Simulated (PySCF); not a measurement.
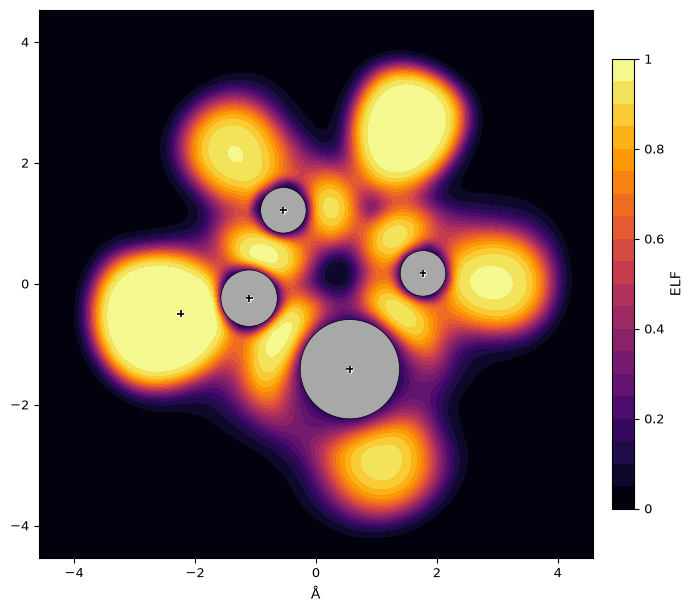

The electron localisation function on a plane through atoms (crosses mark nuclei in the plane; grey discs cover the cores).

All numbers below come from CAM-B3LYP/def2-SVPD, SCF density, gas phase in PySCF.

Candidates:
A. C5H7FOSi2
B. C3H8BFGe
C. C4H9FN2Si

> Which system is this?

Candidate B: C3H8BFGe on the plane of atoms Ge2, B3 and C4, which holds Ge, B, C and H. C–B (1.56 Å): the ELF peaks at about 1 between the atoms, as expected for a shared electron pair. C–Ge (2.00 Å): the ELF peaks at about 0.95 in the valence shell of C, 0.7 Å from its nucleus, and is about 0.75 at the midpoint.

Timing: 3 timed runs behind this (TDDFT CAM-B3LYP/def2-SVPD; inputs of 14 to 17 atoms) took 40 to 70 s of wall time each, on one thread of Arm Neoverse V2. The hosts were shared, so the times are rough.
